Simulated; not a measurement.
Molecular dynamics, with input and output: BSiNH₈ (part 1 of 5)

BSiNH₈, computed with RKS PBE-D4/6-31G*.

It belongs to a series of runs on one base structure; here: dynamics from the highest image of the converged band.

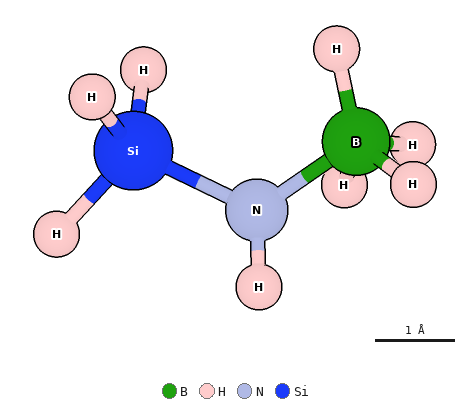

**Figure 1.** The input geometry (ball-and-stick view, seen at an oblique angle). Bond lengths as drawn: B–H 1.21 to 1.37 Å, B–N 1.60 Å, H–N 1.02 Å, H–Si 1.50 Å and N–Si 1.76 Å.

The input:
```yaml
crystal:
  periodic: [false, false, false]
  atoms:
    - { symbol: B, position_ang: [0.107934, -0.198614, 0.297922] }
    - { symbol: H, position_ang: [-0.973486, 0.305552, 0.952664] }
    - { symbol: H, position_ang: [1.018928, 0.420426, 0.793683] }
    - { symbol: H, position_ang: [-0.175294, -0.039512, -0.863188] }
    - { symbol: "N", position_ang: [0.027207, -1.714765, 0.801121] }
    - { symbol: H, position_ang: [-0.403958, -2.358696, 0.136406] }
    - { symbol: Si, position_ang: [1.219001, -2.347817, 1.927098] }
    - { symbol: H, position_ang: [0.882706, -3.782591, 2.213141] }
    - { symbol: H, position_ang: [2.624174, -2.271603, 1.400519] }
    - { symbol: H, position_ang: [1.149985, -1.550453, 3.19396] }
    - { symbol: H, position_ang: [-0.851697, -0.676928, 1.153675] }
basis:
  gaussian: { orbitals: "6-31G*" }
hamiltonian:
  xc: pbe
  dispersion: d4
md:
  timestep: 0.5
  n_steps: 200
  ensemble: nve
  temperature: 300.0
  initial_velocities: maxwell_boltzmann
  seed: 10240
```

Command:
```bash
dft run input.yaml --threads 1 --pin off --max-ram 2048MiB --backend cpu --events-out ev --progress --plain --runs-dir out
```

Output:
```
Engine: dft, aarch64-unknown-linux-gnu
Functional definition: PBE
  parameter kappa = 0.804
  parameter beta = 0.06672455060314922
  exchange = pbe_x(kappa = kappa, mu = beta*pi^2/3)
  correlation = pbe_c(beta = beta)
895 factors; their error is unknown
mean field evaluation 1: about -10158.1439 eV, gradient 5.6e1 eV
mean field evaluation 2: about -10136.2467 eV, gradient 1.1e2 eV
mean field evaluation 4: about -10164.8009 eV, gradient 5.1e0 eV
mean field evaluation 8: about -10164.8776 eV, gradient 3.2e-2 eV
mean field evaluation 16: about -10164.8141 eV, gradient 1.5e-5 eV
mean field -10164.81408528 eV, -373.5500276756 hartree, gradient 1.5e-5 eV, S^2 0.000000; 0 other end points of the search recorded, 0 dependent functions left out
the calculation of the forces begins
reference -10164.81411951 eV, -373.5500289334 hartree; 17, 17 occupied and 48, 48 virtual orbitals, 895 factors
md step     0: t =     0.00 fs  T =   300.0 K  F+E_penalty+E_count = -10164.99248601 eV  E_kin = 0.349002 eV  conserved = -10164.64348401 eV  (25 SCF iters)
these checks for a lower state are left out or cut short: starts, cluster_reference, orbital_swaps, neighbouring_geometries, increment
895 factors; their error is unknown
mean field -10164.80922666 eV, -373.5498491247 hartree, gradient 1.4e-5 eV, S^2 0.000000; 0 other end points of the search recorded, 0 dependent functions left out
the calculation of the forces begins
reference -10164.80926087 eV, -373.5498503820 hartree; 17, 17 occupied and 48, 48 virtual orbitals, 895 factors
md step     1: t =     0.50 fs  T =   295.8 K  F+E_penalty+E_count = -10164.98756073 eV  E_kin = 0.344117 eV  conserved = -10164.64344356 eV  (29 SCF iters, 3 dispersion substeps)
[... from here on the SCF iterations and repeated set-up lines of each step are left out, up to the last step ...]
md step     2: t =     1.00 fs  T =   283.8 K  F+E_penalty+E_count = -10164.97347803 eV  E_kin = 0.330167 eV  conserved = -10164.64331125 eV  (27 SCF iters, 3 dispersion substeps)
md step     3: t =     1.50 fs  T =   265.8 K  F+E_penalty+E_count = -10164.95233600 eV  E_kin = 0.309227 eV  conserved = -10164.64310937 eV  (28 SCF iters, 3 dispersion substeps)
md step     4: t =     2.00 fs  T =   244.5 K  F+E_penalty+E_count = -10164.92730553 eV  E_kin = 0.284425 eV  conserved = -10164.64288048 eV  (28 SCF iters, 3 dispersion substeps)
md step     5: t =     2.50 fs  T =   222.9 K  F+E_penalty+E_count = -10164.90196365 eV  E_kin = 0.259286 eV  conserved = -10164.64267777 eV  (28 SCF iters, 3 dispersion substeps)
md step     6: t =     3.00 fs  T =   203.7 K  F+E_penalty+E_count = -10164.87947677 eV  E_kin = 0.236930 eV  conserved = -10164.64254680 eV  (28 SCF iters, 3 dispersion substeps)
md step     7: t =     3.50 fs  T =   188.6 K  F+E_penalty+E_count = -10164.86189777 eV  E_kin = 0.219387 eV  conserved = -10164.64251030 eV  (28 SCF iters, 3 dispersion substeps)
md step     8: t =     4.00 fs  T =   178.2 K  F+E_penalty+E_count = -10164.84981615 eV  E_kin = 0.207256 eV  conserved = -10164.64256063 eV  (27 SCF iters, 3 dispersion substeps)
md step     9: t =     4.50 fs  T =   171.8 K  F+E_penalty+E_count = -10164.84246911 eV  E_kin = 0.199804 eV  conserved = -10164.64266520 eV  (27 SCF iters, 3 dispersion substeps)
md step    10: t =     5.00 fs  T =   168.0 K  F+E_penalty+E_count = -10164.83823162 eV  E_kin = 0.195450 eV  conserved = -10164.64278155 eV  (28 SCF iters, 3 dispersion substeps)
md step    11: t =     5.50 fs  T =   165.4 K  F+E_penalty+E_count = -10164.83526746 eV  E_kin = 0.192395 eV  conserved = -10164.64287242 eV  (28 SCF iters, 3 dispersion substeps)
md step    12: t =     6.00 fs  T =   162.6 K  F+E_penalty+E_count = -10164.83211036 eV  E_kin = 0.189195 eV  conserved = -10164.64291532 eV  (28 SCF iters, 3 dispersion substeps)
md step    13: t =     6.50 fs  T =   159.1 K  F+E_penalty+E_count = -10164.82802623 eV  E_kin = 0.185122 eV  conserved = -10164.64290450 eV  (27 SCF iters, 3 dispersion substeps)
md step    14: t =     7.00 fs  T =   155.0 K  F+E_penalty+E_count = -10164.82312182 eV  E_kin = 0.180275 eV  conserved = -10164.64284700 eV  (28 SCF iters, 3 dispersion substeps)
md step    15: t =     7.50 fs  T =   150.9 K  F+E_penalty+E_count = -10164.81825117 eV  E_kin = 0.175494 eV  conserved = -10164.64275692 eV  (28 SCF iters, 3 dispersion substeps)
md step    16: t =     8.00 fs  T =   148.0 K  F+E_penalty+E_count = -10164.81480414 eV  E_kin = 0.172153 eV  conserved = -10164.64265136 eV  (28 SCF iters, 3 dispersion substeps)
md step    17: t =     8.50 fs  T =   147.8 K  F+E_penalty+E_count = -10164.81444780 eV  E_kin = 0.171902 eV  conserved = -10164.64254626 eV  (28 SCF iters, 3 dispersion substeps)
md step    18: t =     9.00 fs  T =   151.6 K  F+E_penalty+E_count = -10164.81887109 eV  E_kin = 0.176415 eV  conserved = -10164.64245654 eV  (25 SCF iters, 3 dispersion substeps)
md step    19: t =     9.50 fs  T =   160.9 K  F+E_penalty+E_count = -10164.82954726 eV  E_kin = 0.187152 eV  conserved = -10164.64239535 eV  (28 SCF iters, 3 dispersion substeps)
md step    20: t =    10.00 fs  T =   176.3 K  F+E_penalty+E_count = -10164.84752410 eV  E_kin = 0.205151 eV  conserved = -10164.64237321 eV  (28 SCF iters, 3 dispersion substeps)
md step    21: t =    10.50 fs  T =   198.4 K  F+E_penalty+E_count = -10164.87325705 eV  E_kin = 0.230860 eV  conserved = -10164.64239705 eV  (28 SCF iters, 3 dispersion substeps)
md step    22: t =    11.00 fs  T =   227.0 K  F+E_penalty+E_count = -10164.90651343 eV  E_kin = 0.264048 eV  conserved = -10164.64246559 eV  (28 SCF iters, 3 dispersion substeps)
md step    23: t =    11.50 fs  T =   261.2 K  F+E_penalty+E_count = -10164.94639755 eV  E_kin = 0.303830 eV  conserved = -10164.64256743 eV  (27 SCF iters, 3 dispersion substeps)
md step    24: t =    12.00 fs  T =   299.9 K  F+E_penalty+E_count = -10164.99152965 eV  E_kin = 0.348849 eV  conserved = -10164.64268081 eV  (28 SCF iters, 3 dispersion substeps)
md step    25: t =    12.50 fs  T =   341.8 K  F+E_penalty+E_count = -10165.04037308 eV  E_kin = 0.397594 eV  conserved = -10164.64277931 eV  (28 SCF iters, 3 dispersion substeps)
md step    26: t =    13.00 fs  T =   385.8 K  F+E_penalty+E_count = -10165.09162590 eV  E_kin = 0.448783 eV  conserved = -10164.64284286 eV  (28 SCF iters, 3 dispersion substeps)
md step    27: t =    13.50 fs  T =   431.2 K  F+E_penalty+E_count = -10165.14455086 eV  E_kin = 0.501684 eV  conserved = -10164.64286663 eV  (28 SCF iters, 3 dispersion substeps)
md step    28: t =    14.00 fs  T =   478.2 K  F+E_penalty+E_count = -10165.19922134 eV  E_kin = 0.556352 eV  conserved = -10164.64286971 eV  (27 SCF iters, 3 dispersion substeps)
md step    29: t =    14.50 fs  T =   526.7 K  F+E_penalty+E_count = -10165.25560949 eV  E_kin = 0.612692 eV  conserved = -10164.64291732 eV  (28 SCF iters, 3 dispersion substeps)
md step    30: t =    15.00 fs  T =   575.0 K  F+E_penalty+E_count = -10165.31189482 eV  E_kin = 0.668922 eV  conserved = -10164.64297298 eV  (28 SCF iters, 3 dispersion substeps)
md step    31: t =    15.50 fs  T =   622.6 K  F+E_penalty+E_count = -10165.36740120 eV  E_kin = 0.724352 eV  conserved = -10164.64304956 eV  (27 SCF iters, 3 dispersion substeps)
md step    32: t =    16.00 fs  T =   668.9 K  F+E_penalty+E_count = -10165.42122684 eV  E_kin = 0.778103 eV  conserved = -10164.64312402 eV  (27 SCF iters, 3 dispersion substeps)
md step    33: t =    16.50 fs  T =   712.7 K  F+E_penalty+E_count = -10165.47225739 eV  E_kin = 0.829088 eV  conserved = -10164.64316983 eV  (28 SCF iters, 3 dispersion substeps)
md step    34: t =    17.00 fs  T =   753.5 K  F+E_penalty+E_count = -10165.51980380 eV  E_kin = 0.876626 eV  conserved = -10164.64317762 eV  (28 SCF iters, 3 dispersion substeps)
md step    35: t =    17.50 fs  T =   791.4 K  F+E_penalty+E_count = -10165.56379290 eV  E_kin = 0.920636 eV  conserved = -10164.64315672 eV  (28 SCF iters, 3 dispersion substeps)
md step    36: t =    18.00 fs  T =   826.5 K  F+E_penalty+E_count = -10165.60463011 eV  E_kin = 0.961501 eV  conserved = -10164.64312930 eV  (27 SCF iters, 3 dispersion substeps)
md step    37: t =    18.50 fs  T =   859.4 K  F+E_penalty+E_count = -10165.64285017 eV  E_kin = 0.999728 eV  conserved = -10164.64312241 eV  (26 SCF iters, 3 dispersion substeps)
md step    38: t =    19.00 fs  T =   890.2 K  F+E_penalty+E_count = -10165.67871057 eV  E_kin = 1.035558 eV  conserved = -10164.64315266 eV  (27 SCF iters, 3 dispersion substeps)
md step    39: t =    19.50 fs  T =   918.7 K  F+E_penalty+E_count = -10165.71194081 eV  E_kin = 1.068726 eV  conserved = -10164.64321447 eV  (28 SCF iters, 3 dispersion substeps)
md step    40: t =    20.00 fs  T =   944.3 K  F+E_penalty+E_count = -10165.74183583 eV  E_kin = 1.098561 eV  conserved = -10164.64327471 eV  (28 SCF iters, 3 dispersion substeps)
md step    41: t =    20.50 fs  T =   966.6 K  F+E_penalty+E_count = -10165.76775078 eV  E_kin = 1.124462 eV  conserved = -10164.64328846 eV  (28 SCF iters, 3 dispersion substeps)
md step    42: t =    21.00 fs  T =   985.5 K  F+E_penalty+E_count = -10165.78975648 eV  E_kin = 1.146525 eV  conserved = -10164.64323195 eV  (28 SCF iters, 3 dispersion substeps)
md step    43: t =    21.50 fs  T =  1002.1 K  F+E_penalty+E_count = -10165.80894197 eV  E_kin = 1.165806 eV  conserved = -10164.64313548 eV  (27 SCF iters, 3 dispersion substeps)
md step    44: t =    22.00 fs  T =  1017.6 K  F+E_penalty+E_count = -10165.82691663 eV  E_kin = 1.183843 eV  conserved = -10164.64307321 eV  (27 SCF iters, 3 dispersion substeps)
md step    45: t =    22.50 fs  T =  1032.9 K  F+E_penalty+E_count = -10165.84469442 eV  E_kin = 1.201591 eV  conserved = -10164.64310351 eV  (28 SCF iters, 3 dispersion substeps)
md step    46: t =    23.00 fs  T =  1047.5 K  F+E_penalty+E_count = -10165.86184989 eV  E_kin = 1.218639 eV  conserved = -10164.64321108 eV  (28 SCF iters, 3 dispersion substeps)
md step    47: t =    23.50 fs  T =  1060.3 K  F+E_penalty+E_count = -10165.87676272 eV  E_kin = 1.233444 eV  conserved = -10164.64331836 eV  (28 SCF iters, 3 dispersion substeps)
md step    48: t =    24.00 fs  T =  1069.7 K  F+E_penalty+E_count = -10165.88778641 eV  E_kin = 1.244435 eV  conserved = -10164.64335139 eV  (28 SCF iters, 3 dispersion substeps)
md step    49: t =    24.50 fs  T =  1075.4 K  F+E_penalty+E_count = -10165.89438095 eV  E_kin = 1.251090 eV  conserved = -10164.64329101 eV  (28 SCF iters, 3 dispersion substeps)
md step    50: t =    25.00 fs  T =  1078.2 K  F+E_penalty+E_count = -10165.89744920 eV  E_kin = 1.254281 eV  conserved = -10164.64316800 eV  (28 SCF iters, 3 dispersion substeps)
md step    51: t =    25.50 fs  T =  1079.5 K  F+E_penalty+E_count = -10165.89889533 eV  E_kin = 1.255866 eV  conserved = -10164.64302889 eV  (27 SCF iters, 3 dispersion substeps)
md step    52: t =    26.00 fs  T =  1081.4 K  F+E_penalty+E_count = -10165.90090360 eV  E_kin = 1.257996 eV  conserved = -10164.64290772 eV  (28 SCF iters, 3 dispersion substeps)
md step    53: t =    26.50 fs  T =  1085.3 K  F+E_penalty+E_count = -10165.90538473 eV  E_kin = 1.262568 eV  conserved = -10164.64281716 eV  (28 SCF iters, 3 dispersion substeps)
md step    54: t =    27.00 fs  T =  1092.5 K  F+E_penalty+E_count = -10165.91374912 eV  E_kin = 1.270996 eV  conserved = -10164.64275353 eV  (28 SCF iters, 3 dispersion substeps)
md step    55: t =    27.50 fs  T =  1103.9 K  F+E_penalty+E_count = -10165.92694810 eV  E_kin = 1.284242 eV  conserved = -10164.64270598 eV  (28 SCF iters, 3 dispersion substeps)
md step    56: t =    28.00 fs  T =  1120.0 K  F+E_penalty+E_count = -10165.94564176 eV  E_kin = 1.302973 eV  conserved = -10164.64266851 eV  (25 SCF iters, 3 dispersion substeps)
md step    57: t =    28.50 fs  T =  1141.2 K  F+E_penalty+E_count = -10165.97030585 eV  E_kin = 1.327654 eV  conserved = -10164.64265170 eV  (28 SCF iters, 3 dispersion substeps)
md step    58: t =    29.00 fs  T =  1167.7 K  F+E_penalty+E_count = -10166.00107087 eV  E_kin = 1.358379 eV  conserved = -10164.64269152 eV  (28 SCF iters, 3 dispersion substeps)
md step    59: t =    29.50 fs  T =  1198.6 K  F+E_penalty+E_count = -10166.03716845 eV  E_kin = 1.394333 eV  conserved = -10164.64283592 eV  (28 SCF iters, 3 dispersion substeps)
md step    60: t =    30.00 fs  T =  1231.9 K  F+E_penalty+E_count = -10166.07621222 eV  E_kin = 1.433112 eV  conserved = -10164.64310019 eV  (29 SCF iters, 3 dispersion substeps)
md step    61: t =    30.50 fs  T =  1264.1 K  F+E_penalty+E_count = -10166.11400088 eV  E_kin = 1.470578 eV  conserved = -10164.64342267 eV  (28 SCF iters, 3 dispersion substeps)
md step    62: t =    31.00 fs  T =  1290.9 K  F+E_penalty+E_count = -10166.14547136 eV  E_kin = 1.501790 eV  conserved = -10164.64368111 eV  (28 SCF iters, 3 dispersion substeps)
md step    63: t =    31.50 fs  T =  1309.0 K  F+E_penalty+E_count = -10166.16654564 eV  E_kin = 1.522777 eV  conserved = -10164.64376882 eV  (28 SCF iters, 3 dispersion substeps)
md step    64: t =    32.00 fs  T =  1317.0 K  F+E_penalty+E_count = -10166.17576154 eV  E_kin = 1.532103 eV  conserved = -10164.64365903 eV  (28 SCF iters, 3 dispersion substeps)
md step    65: t =    32.50 fs  T =  1316.3 K  F+E_penalty+E_count = -10166.17471842 eV  E_kin = 1.531310 eV  conserved = -10164.64340809 eV  (28 SCF iters, 3 dispersion substeps)
md step    66: t =    33.00 fs  T =  1310.1 K  F+E_penalty+E_count = -10166.16724411 eV  E_kin = 1.524130 eV  conserved = -10164.64311414 eV  (28 SCF iters, 3 dispersion substeps)
md step    67: t =    33.50 fs  T =  1302.3 K  F+E_penalty+E_count = -10166.15788339 eV  E_kin = 1.515012 eV  conserved = -10164.64287124 eV  (28 SCF iters, 3 dispersion substeps)
md step    68: t =    34.00 fs  T =  1296.0 K  F+E_penalty+E_count = -10166.15042189 eV  E_kin = 1.507683 eV  conserved = -10164.64273856 eV  (28 SCF iters, 3 dispersion substeps)
md step    69: t =    34.50 fs  T =  1293.0 K  F+E_penalty+E_count = -10166.14693486 eV  E_kin = 1.504205 eV  conserved = -10164.64272962 eV  (28 SCF iters, 3 dispersion substeps)
md step    70: t =    35.00 fs  T =  1293.5 K  F+E_penalty+E_count = -10166.14756810 eV  E_kin = 1.504756 eV  conserved = -10164.64281162 eV  (27 SCF iters, 3 dispersion substeps)
md step    71: t =    35.50 fs  T =  1296.4 K  F+E_penalty+E_count = -10166.15104495 eV  E_kin = 1.508123 eV  conserved = -10164.64292234 eV  (27 SCF iters, 3 dispersion substeps)
md step    72: t =    36.00 fs  T =  1300.3 K  F+E_penalty+E_count = -10166.15563655 eV  E_kin = 1.512635 eV  conserved = -10164.64300168 eV  (29 SCF iters, 3 dispersion substeps)
md step    73: t =    36.50 fs  T =  1304.0 K  F+E_penalty+E_count = -10166.16007267 eV  E_kin = 1.517040 eV  conserved = -10164.64303316 eV  (28 SCF iters, 3 dispersion substeps)
md step    74: t =    37.00 fs  T =  1307.2 K  F+E_penalty+E_count = -10166.16377684 eV  E_kin = 1.520716 eV  conserved = -10164.64306053 eV  (27 SCF iters, 3 dispersion substeps)
md step    75: t =    37.50 fs  T =  1309.2 K  F+E_penalty+E_count = -10166.16622190 eV  E_kin = 1.523075 eV  conserved = -10164.64314703 eV  (29 SCF iters, 3 dispersion substeps)
md step    76: t =    38.00 fs  T =  1308.9 K  F+E_penalty+E_count = -10166.16602440 eV  E_kin = 1.522721 eV  conserved = -10164.64330335 eV  (28 SCF iters, 3 dispersion substeps)
md step    77: t =    38.50 fs  T =  1304.3 K  F+E_penalty+E_count = -10166.16083092 eV  E_kin = 1.517376 eV  conserved = -10164.64345492 eV  (28 SCF iters, 3 dispersion substeps)
md step    78: t =    39.00 fs  T =  1293.6 K  F+E_penalty+E_count = -10166.14843653 eV  E_kin = 1.504943 eV  conserved = -10164.64349368 eV  (28 SCF iters, 3 dispersion substeps)
md step    79: t =    39.50 fs  T =  1276.5 K  F+E_penalty+E_count = -10166.12840495 eV  E_kin = 1.485049 eV  conserved = -10164.64335592 eV  (27 SCF iters, 3 dispersion substeps)
md step    80: t =    40.00 fs  T =  1255.0 K  F+E_penalty+E_count = -10166.10301753 eV  E_kin = 1.459953 eV  conserved = -10164.64306431 eV  (28 SCF iters, 3 dispersion substeps)
md step    81: t =    40.50 fs  T =  1232.8 K  F+E_penalty+E_count = -10166.07691804 eV  E_kin = 1.434206 eV  conserved = -10164.64271207 eV  (29 SCF iters, 3 dispersion substeps)
md step    82: t =    41.00 fs  T =  1214.8 K  F+E_penalty+E_count = -10166.05565761 eV  E_kin = 1.413237 eV  conserved = -10164.64242064 eV  (29 SCF iters, 3 dispersion substeps)
md step    83: t =    41.50 fs  T =  1204.7 K  F+E_penalty+E_count = -10166.04379958 eV  E_kin = 1.401507 eV  conserved = -10164.64229213 eV  (28 SCF iters, 3 dispersion substeps)
md step    84: t =    42.00 fs  T =  1204.3 K  F+E_penalty+E_count = -10166.04334021 eV  E_kin = 1.400972 eV  conserved = -10164.64236774 eV  (28 SCF iters, 3 dispersion substeps)
md step    85: t =    42.50 fs  T =  1212.4 K  F+E_penalty+E_count = -10166.05308183 eV  E_kin = 1.410472 eV  conserved = -10164.64260933 eV  (27 SCF iters, 3 dispersion substeps)
md step    86: t =    43.00 fs  T =  1226.1 K  F+E_penalty+E_count = -10166.06924710 eV  E_kin = 1.426336 eV  conserved = -10164.64291148 eV  (27 SCF iters, 3 dispersion substeps)
md step    87: t =    43.50 fs  T =  1241.2 K  F+E_penalty+E_count = -10166.08710227 eV  E_kin = 1.443949 eV  conserved = -10164.64315334 eV  (29 SCF iters, 3 dispersion substeps)
md step    88: t =    44.00 fs  T =  1254.6 K  F+E_penalty+E_count = -10166.10281050 eV  E_kin = 1.459549 eV  conserved = -10164.64326198 eV  (29 SCF iters, 3 dispersion substeps)
md step    89: t =    44.50 fs  T =  1264.7 K  F+E_penalty+E_count = -10166.11453308 eV  E_kin = 1.471277 eV  conserved = -10164.64325612 eV  (28 SCF iters, 3 dispersion substeps)
md step    90: t =    45.00 fs  T =  1271.3 K  F+E_penalty+E_count = -10166.12217129 eV  E_kin = 1.478952 eV  conserved = -10164.64321887 eV  (28 SCF iters, 3 dispersion substeps)
md step    91: t =    45.50 fs  T =  1274.7 K  F+E_penalty+E_count = -10166.12616457 eV  E_kin = 1.482949 eV  conserved = -10164.64321602 eV  (28 SCF iters, 3 dispersion substeps)
md step    92: t =    46.00 fs  T =  1275.0 K  F+E_penalty+E_count = -10166.12653080 eV  E_kin = 1.483294 eV  conserved = -10164.64323726 eV  (28 SCF iters, 3 dispersion substeps)
md step    93: t =    46.50 fs  T =  1272.0 K  F+E_penalty+E_count = -10166.12300717 eV  E_kin = 1.479791 eV  conserved = -10164.64321601 eV  (28 SCF iters, 3 dispersion substeps)
md step    94: t =    47.00 fs  T =  1266.1 K  F+E_penalty+E_count = -10166.11601771 eV  E_kin = 1.472918 eV  conserved = -10164.64310005 eV  (25 SCF iters, 3 dispersion substeps)
md step    95: t =    47.50 fs  T =  1258.9 K  F+E_penalty+E_count = -10166.10743615 eV  E_kin = 1.464536 eV  conserved = -10164.64289980 eV  (27 SCF iters, 3 dispersion substeps)
md step    96: t =    48.00 fs  T =  1253.1 K  F+E_penalty+E_count = -10166.10043107 eV  E_kin = 1.457753 eV  conserved = -10164.64267799 eV  (28 SCF iters, 3 dispersion substeps)
md step    97: t =    48.50 fs  T =  1251.6 K  F+E_penalty+E_count = -10166.09849614 eV  E_kin = 1.455982 eV  conserved = -10164.64251442 eV  (27 SCF iters, 3 dispersion substeps)
md step    98: t =    49.00 fs  T =  1256.5 K  F+E_penalty+E_count = -10166.10420941 eV  E_kin = 1.461740 eV  conserved = -10164.64246919 eV  (27 SCF iters, 3 dispersion substeps)
md step    99: t =    49.50 fs  T =  1268.5 K  F+E_penalty+E_count = -10166.11828003 eV  E_kin = 1.475716 eV  conserved = -10164.64256439 eV  (27 SCF iters, 3 dispersion substeps)
md step   100: t =    50.00 fs  T =  1286.3 K  F+E_penalty+E_count = -10166.13920113 eV  E_kin = 1.496424 eV  conserved = -10164.64277681 eV  (27 SCF iters, 3 dispersion substeps)
md step   101: t =    50.50 fs  T =  1307.1 K  F+E_penalty+E_count = -10166.16363444 eV  E_kin = 1.520593 eV  conserved = -10164.64304105 eV  (27 SCF iters, 3 dispersion substeps)
md step   102: t =    51.00 fs  T =  1327.4 K  F+E_penalty+E_count = -10166.18745221 eV  E_kin = 1.544180 eV  conserved = -10164.64327175 eV  (27 SCF iters, 3 dispersion substeps)
md step   103: t =    51.50 fs  T =  1344.1 K  F+E_penalty+E_count = -10166.20706889 eV  E_kin = 1.563667 eV  conserved = -10164.64340154 eV  (27 SCF iters, 3 dispersion substeps)
md step   104: t =    52.00 fs  T =  1355.6 K  F+E_penalty+E_count = -10166.22045629 eV  E_kin = 1.577036 eV  conserved = -10164.64342035 eV  (27 SCF iters, 3 dispersion substeps)
md step   105: t =    52.50 fs  T =  1361.5 K  F+E_penalty+E_count = -10166.22728423 eV  E_kin = 1.583909 eV  conserved = -10164.64337490 eV  (27 SCF iters, 3 dispersion substeps)
```

Cost: the PBE-D4/6-31G* dynamics run behind this (11 atoms in its input) needed 5 min of wall time on one thread of Arm Neoverse V2, with a peak memory of 0.12 GiB. The host was shared, so the time is rough. The program was a development build.
